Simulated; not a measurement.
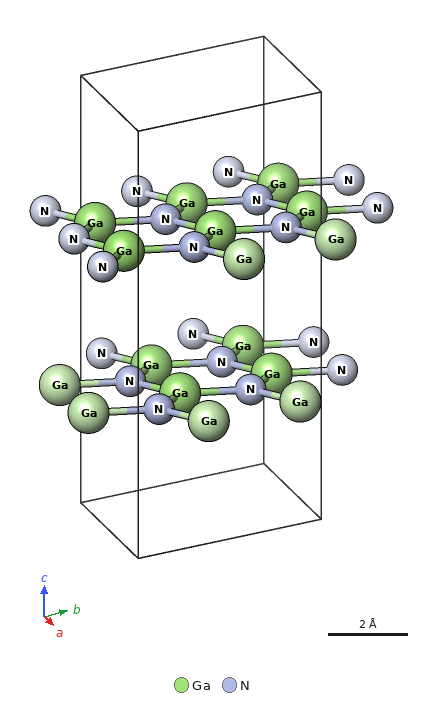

Figure 1. The structure as given in the input (ball-and-stick view of the 2 × 2 repeat of the cell, with the vacuum cut short, seen slightly off an axis; neighbours outside the cell are drawn fainter).

**GaN: single-point calculation**

System: GaN (slab, 4 atoms in the cell).
Method: DFT, PBE, dispersion d3bj, plane waves, norm-conserving potentials, spin-orbit coupling.

### Input file
```yaml
crystal:
  lattice:
    - [3.2065728708, 0.0, 0.0]
    - [-1.6032864354, 2.7769735652, 0.0]
    - [0.0, 0.0, 17.5]
  atoms:
    - { symbol: Ga, position: [0.3333333333, 0.6666666667, 0.2571428571] }
    - { symbol: "N", position: [0.6666666667, 0.3333333333, 0.2571428571] }
    - { symbol: Ga, position: [0.5, 1.0, 0.4971428571] }
    - { symbol: "N", position: [0.8333333333, 0.6666666667, 0.4971428571] }
basis:
  ecutwfc: 420
kpoints:
  mp_grid: { grid: [9, 9, 1] }
hamiltonian:
  xc: pbe
  pseudopotentials: { kind: nc }
  dispersion: d3bj
scf:
  occupations: { method: gaussian, width: 0.05 }
  max_iter: 80
output:
  forces: true
  eigenvalues: true
efield:
  axis: 3
  dipole_correction: true
  ramp_width: 0.04
magnetization:
  spin_polarized: true
  spin_orbit: true
```

Hardware: 1 thread of Intel Xeon (Granite Rapids), 32 GiB of memory available, shared host.

Run as:
```bash
dft run input.yaml --threads 1 --pin off --max-ram 3072MiB --backend cpu --events-out ev --progress --plain --runs-dir out
```

### What the program printed
```
Error: 2 input errors — fix all and re-run
  1. inconsistent input (magnetization.spin_orbit, magnetization.noncollinear): true requires noncollinear: true — spin–orbit coupling acts on 2-spinor wavefunctions; set both flags
  2. inconsistent input (magnetization.spin_orbit, hamiltonian.pseudopotentials.kind): true requires a fully-relativistic hamiltonian.pseudopotentials.kind (nc_fr or paw_fr), or kind: all_electron without datasets and paw, which then solves Dirac's equation on LAPW. paw_fr resolves this project's PAW files (source: dft) by j as it reads them
```

### What the run reported

| quantity | value |
| --- | --- |
| outcome | refused by the program |

### Diagnosis

The input was spoiled on purpose: spin-orbit coupling on scalar files (`magnetization` and `hamiltonian.pseudopotentials`). The program refused the input: “2 input errors — fix all and re-run 1. inconsistent input (magnetization.spin_orbit, magnetization.noncollinear): true requires noncollinear: true — spin–orbit coupling acts on 2-spinor wavefunctions; set both flags 2 …”

Timing: the run behind this (4 atoms in its input) lasted 0.03 s of wall time on one thread of Intel Xeon 6975P-C (Granite Rapids). The machine was shared, so the time is rough. The program was a development build.
